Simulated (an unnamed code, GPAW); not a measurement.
# Sn chain with CO on top of one atom: current against bias, fitted and tested on a withheld row

System: Sn chain with CO on top of one atom, 13 Sn, 1 C and 1 O in the cell. Cell as run: a = 9.000, b = 9.000, c = 35.750 Å, angles 90.0, 90.0, 90.0°, 15 atoms.

Method: unnamed-code plane waves; relaxation of the junction with the lead ends held; GPAW LCAO, PAW setups; Landauer transmission from Green's functions with principal layers (ASE), zero bias (GPAW 26.7.0). Settings shared by all rows: DZP basis, PBE, grid spacing 0.18 Å, smearing width 0.1 eV, energies (-2, 2, 0.025) eV, broadening 0.0001 eV, 1×1×2 SCF mesh, 14 k-points along the leads, period 8.25 Å, temperature 300 K. Spin-orbit coupling is left out, which matters for the heavy atoms here. The currents use the zero-bias T(E) throughout, which holds only while the bias is small against the distance to the nearest feature.

Current through one cell, from the zero-bias transmission. not self-consistent under bias; the bias window is split evenly.

Results; the value marked ? is withheld:

```
bias (V)  current (μA)
     0.1          15.7
     0.2          31.3
     0.5             ?
       1         151.9
     1.5         221.2
       2         268.1
```

Choose a law, fit it, and give the withheld current (bias = 0.5 V).

**Law.** With a transmission fixed at zero bias and a window split evenly, the current is odd in the bias: the first term is the conductance and the next ones follow the change of the transmission across the window. In symbols, I = c1 V + c3 V³ + c5 V⁵, with current in μA.

**Fit.** Least squares on 5 rows gives c1 = 153.468, c3 = 0.015606 and c5 = -1.2165.

```
bias (V)  computed     fit  computed − fit
     0.1      15.7   15.35            0.35
     0.2      31.3   30.69            0.61
       1     151.9  152.27           -0.37
     1.5     221.2  221.02            0.18
       2     268.1  268.13           -0.03
```

In this fit the linear term is a conductance of 1.98 G₀ (G₀ = 77.48 μS).

**Prediction.** At bias = 0.5 V the law predicts 76.70 μA. The computed value is 77.6 μA, 0.90 above the prediction (1.2 % of it). The row lies between fitted rows, so this is an interpolation. The miss is 2.5 times the rms residual of the fit, 0.36.

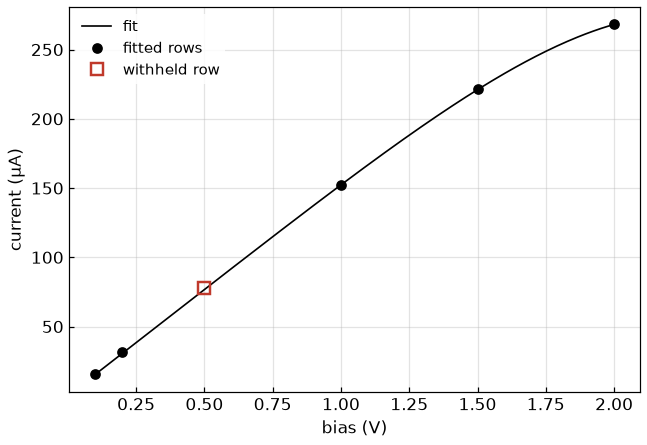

The rows, the fitted law and the withheld row.

Run time: 92 s on 1 thread of Arm Neoverse V1, shared host (GPAW, transmission, PBE, LCAO, Sn13CO, 15 atoms, k-mesh 1×1×2, basis dzp, transverse mesh 1×1).

[Logs are printed without paths, hosts, clocks, repeated set-up lines and the standing remarks that a program may print on its own settings, such as how far it seeks lower states.]

[Hosts, paths, dates, database ids (printed as entryN), source tags and the programs' standing remarks are cut or masked in the printed files.]
